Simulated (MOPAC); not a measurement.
# SnIF3 (SMILES [F][Sn]([F])([F])[I]) at AM1

What is the vertical ionisation energy of SnIF3 at AM1? 

The calculation is run with MOPAC 23.2.5.

2 further runs of the same task are left out: 2 set aside as unsound or not needed.

### 1 The system as given

SnIF3: 5 atoms, total charge 0, spin state singlet. SMILES: `[F][Sn]([F])([F])[I]`. Geometry: optimised at AM1.

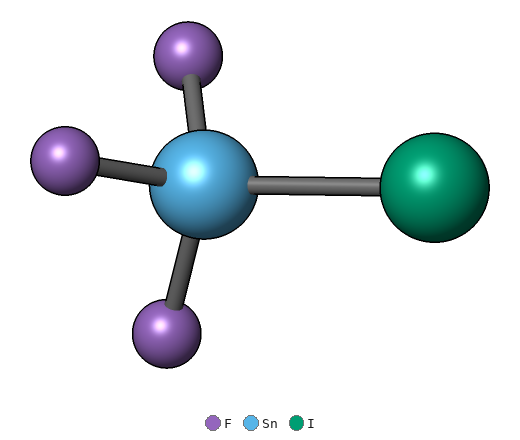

Viewed from a chosen angle; fluorine purple, tin blue, iodine teal.

### 2 Vibrational wavenumbers at AM1

Input file f3isn.mop:

```
AM1 SINGLET FORCE THERMO(200,600,200) THREADS=1 AUX(PRECISION=6)
F3ISn, AM1

F     -0.828898 +1    -0.613568 +1     1.613324 +1
Sn     0.014206 +1    -0.128906 +1     0.020343 +1
F      1.769697 +1    -0.729899 +1     0.221109 +1
F     -0.723616 +1    -1.265165 +1    -1.263224 +1
I     -0.195266 +1     2.543307 +1    -0.592758 +1
```

Started as:

```console
$ mopac f3isn.mop
```

f3isn.out:

```text
MOPAC v23.2.5
AM1 CALCULATION RESULTS
[...]
           Empirical Formula: F3 Sn I  =     5 atoms
      MOLECULAR POINT GROUP   :   C3v
[...]
 DIPOLE           X         Y         Z       TOTAL
 POINT-CHG.     1.009    -1.304    -1.841     2.471
 HYBRID        -0.860     1.110     1.570     2.106
 SUM            0.149    -0.194    -0.271     0.365
          GRADIENT NORM =   0.08600
[...]
          ZERO POINT ENERGY       4.281 KCAL/MOL
[...]
 FREQUENCY           100.57         Sn2 -- F 3         +26.5% (108.7%)      4.3%
[...]
 FREQUENCY           154.66         Sn2 -- I 5         +58.6% ( 74.9%)    100.0%
[...]
 FREQUENCY           157.99         Sn2 -- F 3         +41.5% (104.7%)      0.0%
[...]
 FREQUENCY           198.33         Sn2 -- I 5         +31.7% ( 97.0%)    100.0%
[...]
 FREQUENCY           681.78         F 1 -- Sn2         +33.0% ( 58.3%)     87.8%
[...]
 FREQUENCY           721.38         Sn2 -- F 4         +59.2% ( 80.5%)     97.1%
[...]
   TEMP. (K)   PARTITION FUNCTION   H.O.F.    ENTHALPY  HEAT CAPACITY ENTROPY
                                   KCAL/MOL   CAL/MOLE    CAL/K/MOL  CAL/K/MOL
 298.00  VIB.     0.8094D+02                  2667.1529    13.8641    17.6814
         ROT.     0.2509D+06                   888.2803     2.9808    27.6877
         INT.     0.2031D+08                  3555.4332    16.8449    45.3691
         TRA.     0.5089D+28                  1480.4672     4.9680    43.0162
         TOT.                     -187.889    5035.9004    21.8129    88.3853
 200.00  VIB.     0.1633D+02                  1402.0077    11.8175    12.5605
         ROT.     0.1380D+06                   596.1613     2.9808    26.4991
[...]
           FORCE CONSTANT IN CARTESIAN COORDINATES (Millidynes/A)
    ATOM   CHEMICAL       X               Y               Z
   NUMBER   SYMBOL  FORCE CONSTANT  FORCE CONSTANT  FORCE CONSTANT
      1       F        4.832501        0.149044        0.152494
      2      Sn        6.171845        5.864626        5.098034
      3       F        0.445361        4.536165        0.152513
      4       F        0.446789        0.645286        4.041964
      5       I        0.256424        0.383190        0.699503
[...]
 * JOB ENDED NORMALLY *
[...]
```

Wall time 0.04 s (1 thread of Intel Xeon 6975P-C (Granite Rapids), shared host).

### 3 The doublet cation: the energy at AM1

Input file input.mop:

```
DISP CHARGE=1 UHF 1SCF AM1 AUX(PRECISION=9) THREADS=1
F3ISn

F -0.828898 1 -0.613568 1 1.613324 1
Sn 0.014206 1 -0.128906 1 0.020343 1
F 1.769697 1 -0.729899 1 0.221109 1
F -0.723616 1 -1.265165 1 -1.263224 1
I -0.195266 1 2.543307 1 -0.592758 1
```

Started as:

```console
$ mopac input.mop
```

input.out:

```text
MOPAC v23.2.5
AM1 CALCULATION RESULTS
[...]
           Empirical Formula: F3 Sn I  =     5 atoms
      MOLECULAR POINT GROUP   :   C3v
[...]
     SCF FIELD WAS ACHIEVED
[...]
                              SUM =         25.76121 KCAL/MOL = FINAL HEAT OF FORMATION
          TOTAL ENERGY            =      -1862.38601 EV
          ELECTRONIC ENERGY       =      -3737.22100 EV
          CORE-CORE REPULSION     =       1874.83498 EV
          COSMO AREA              =        136.33 SQUARE ANGSTROMS
          COSMO VOLUME            =        128.39 CUBIC ANGSTROMS
          IONIZATION POTENTIAL    =         17.260151 EV
          ALPHA SOMO LUMO (EV)    =        -17.260 -7.626
          BETA  SOMO LUMO (EV)    =        -17.299 -8.429
          NO. OF ALPHA ELECTRONS  =         16
          NO. OF BETA  ELECTRONS  =         15
          MOLECULAR WEIGHT        =        302.5897         POINT GROUP:  C3v
[...]
                             CARTESIAN COORDINATES
   1    F       -0.828898000    -0.613568000     1.613324000
   2   Sn        0.014206000    -0.128906000     0.020343000
   3    F        1.769697000    -0.729899000     0.221109000
   4    F       -0.723616000    -1.265165000    -1.263224000
   5    I       -0.195266000     2.543307000    -0.592758000
           Empirical Formula: F3 Sn I  =     5 atoms
      MOLECULAR POINT GROUP   :   C3v
[...]
              NET ATOMIC CHARGES AND DIPOLE CONTRIBUTIONS
  ATOM NO.   TYPE          CHARGE      No. of ELECS.   s-Pop       p-Pop
    1          F          -0.634958        7.6350     1.87808     5.75687
    2         Sn           2.693375        1.3066     0.64804     0.65858
    3          F          -0.633454        7.6335     1.87818     5.75527
    4          F          -0.635082        7.6351     1.87806     5.75702
    5          I           0.210118        6.7899     1.98076     4.80913
 DIPOLE           X         Y         Z       TOTAL
 POINT-CHG.    -0.361     4.757    -1.091     4.894
 HYBRID         0.055    -0.761     0.174     0.783
 SUM           -0.307     3.996    -0.918     4.111
[...]
                    (S**2)  =    0.751832
[...]
 * JOB ENDED NORMALLY *
[...]
```

Wall time 0.04 s (1 thread of Intel Xeon 6975P-C (Granite Rapids), shared host).

### 4 Summary of results

Level: AM1.

```
                                          quantity            value
                     run 2, AM1: heat of formation  -187.9 kcal/mol
                      doublet cation: total energy     -68.44142 Eh
        doublet cation: HOMO energy (over α and β)        -17.26 eV
        doublet cation: LUMO energy (over α and β)         -8.43 eV
                 doublet cation: heat of formation    25.8 kcal/mol
                              doublet cation: ⟨S²⟩            0.752
vertical ionisation energy (to the doublet cation)         9.265 eV
```

In words: Removing an electron at fixed nuclei costs 9.26 eV (894 kJ/mol).
